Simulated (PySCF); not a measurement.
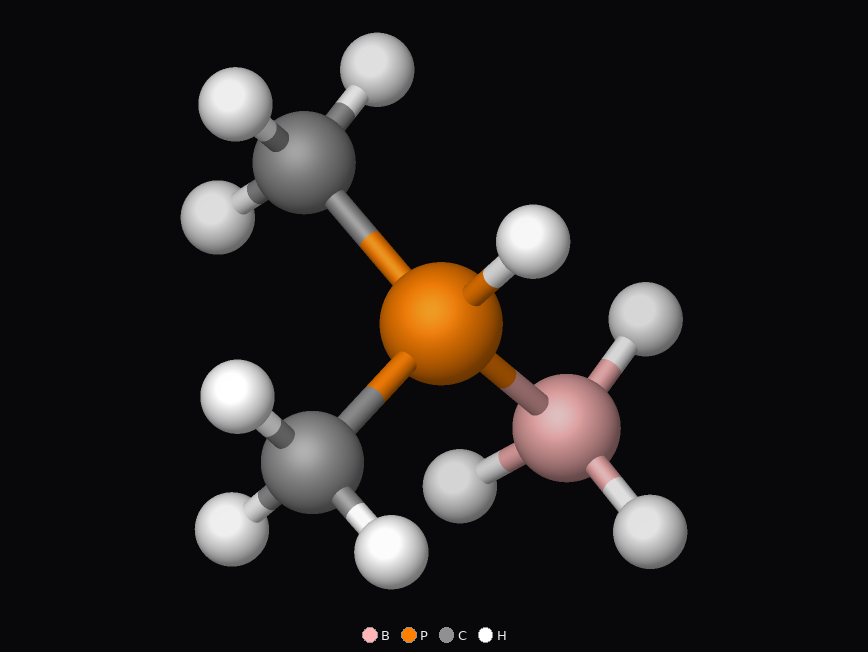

The picture shows a molecular structure as a ball-and-stick model.

The computed structure is the end point of a PBE0-D3(BJ)/def2-TZVP optimisation. No frequency run is at hand to confirm it as a minimum.

Identify the structure.

It has 14 atoms: 2 carbon, 10 hydrogen, 1 boron and 1 phosphorus (C2H10BP). SMILES: `[BH3-][PH+](C)C`. It has no ring. Among its groups: B–H bond. Coordination: 1 B tetrahedral; 1 P tetrahedral; 2 C tetrahedral.

More results for the same structure follow; atom numbers are the same in all pictures, views and colours differ.

NMR shielding

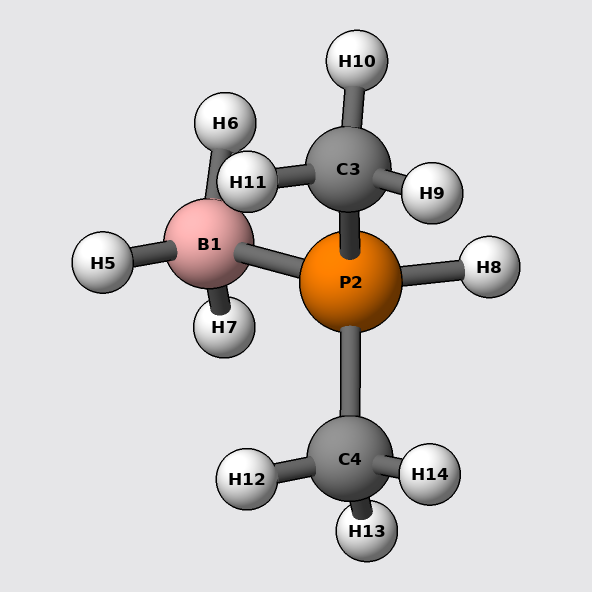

No frequency run is at hand to confirm it as a minimum. Properties computed with GIAO B97-2/pcSseg-2 NMR shielding, non-relativistic, gas phase (PySCF 2.14.0). Principal shieldings σ11 ≤ σ22 ≤ σ33, span Ω = σ33 − σ11, skew κ = 3(σiso − σ22)/Ω.

Give the shielding tensors of the B atoms.

```csv
atom,σ11,σ22,σ33,σiso,Ω,κ
B1,143.7,145.3,152.5,147.2,8.8,0.65
```

Shieldings and span in ppm.

Levels of theory compared

No frequency run is at hand to confirm it as a minimum. Program: PySCF 2.14.0.

Compare HOMO–LUMO gap (eV), dipole (D) at these levels: B97-2/pcSseg-2; KT3/pcSseg-2; PBE0/pcSseg-2; WP04/pcSseg-2 in chloroform (IEF-PCM); ωB97X-D/pcSseg-2; ωB97X-D/pcSseg-2 in chloroform (IEF-PCM).

```
                                   level  HOMO–LUMO gap (eV)  dipole (D)
                          B97-2/pcSseg-2                8.03        5.00
                            KT3/pcSseg-2                6.19        4.82
                           PBE0/pcSseg-2                8.26        5.00
   WP04/pcSseg-2 in chloroform (IEF-PCM)                8.44        6.06
                        ωB97X-D/pcSseg-2               11.84        5.08
ωB97X-D/pcSseg-2 in chloroform (IEF-PCM)               12.28        6.24
```

Quadrupole coupling

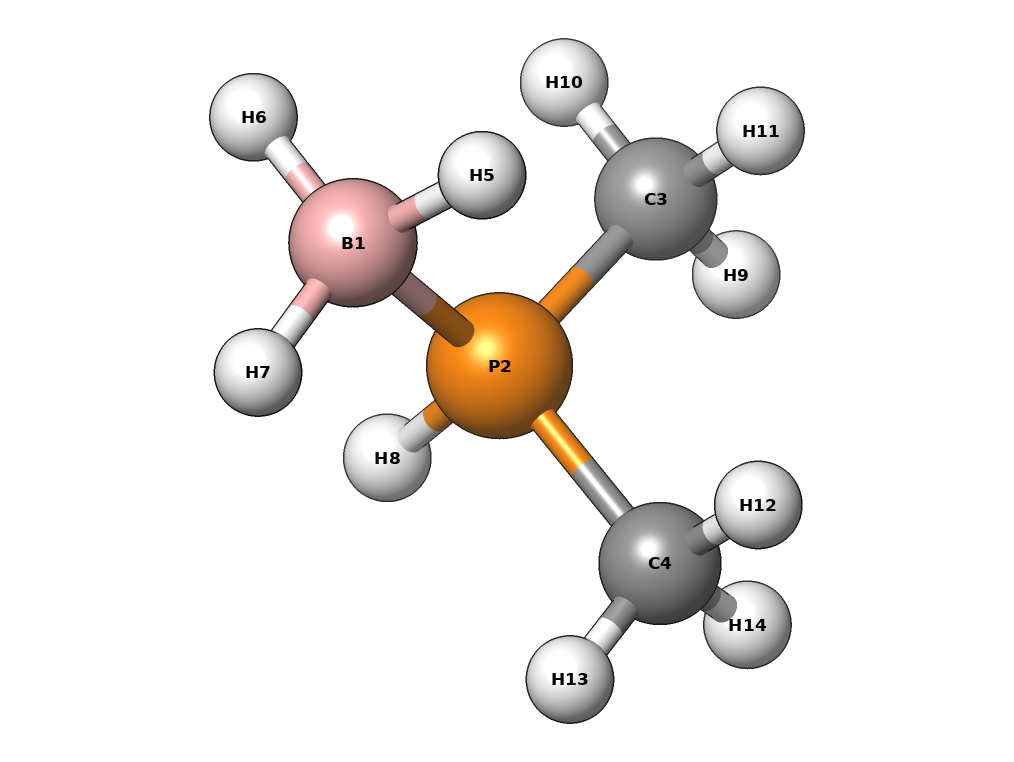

No frequency run is at hand to confirm it as a minimum. Electric field gradients from the ground-state density, PBE0/pcSseg-2 (PySCF 2.14.0), non-relativistic apart from any core potentials.

Give the largest field-gradient component, the quadrupole coupling constant and the asymmetry for 11B at B1 (Q = 40.59 mb).

| atom | V_zz (a.u.) | e²qQ/h (MHz) | η |
| --- | --- | --- | --- |
| B1 | 0.155 | 1.48 | 0.09 |

Wall times with 14 atoms in the input: B97-2/pcSseg-2 NMR shielding, 29 s; WP04/pcSseg-2 NMR shielding, 31 s; PBE0/pcSseg-2 NMR shielding, 32 s; wB97X-D/pcSseg-2 NMR shielding (2 runs), 39 to 42 s each; KT3/pcSseg-2 NMR shielding, 44 s; PBE0-D3(BJ)/def2-TZVP geometry optimisation, 99 s. They ran on one thread of Arm Neoverse V1. This isn't a like-for-like benchmark. The hosts were shared with other jobs.
